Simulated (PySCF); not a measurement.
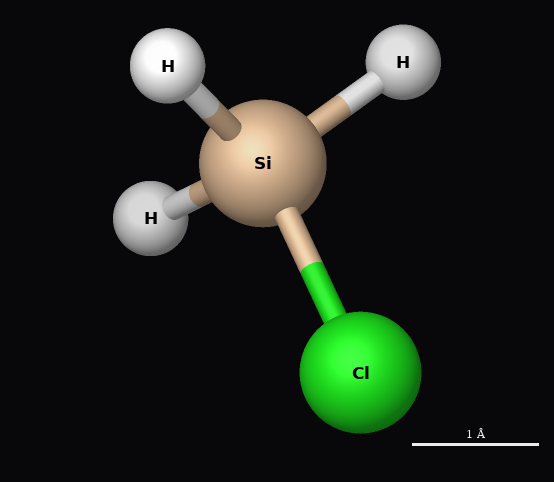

A ball-and-stick model of a molecule. Every bond is drawn as one stick, whatever its order.

The computed structure is the end point of a PBE0-D4/def2-TZVP optimisation. No frequency run is at hand to confirm it as a minimum.

Q: Count the atoms of each element.

A: ClH₃Si, 5 atoms: 1 chlorine, 3 hydrogen and 1 silicon.

Q: How many bonds of each kind are drawn?

A: 3 Si–H, 1 Cl–Si. Sticks follow a distance rule.

A run of the PBE0-D4/def2-TZVP relaxation behind this (5 atoms in its input) took 36 s of wall time on 4 threads of Arm Neoverse V1. The host was shared with other jobs.
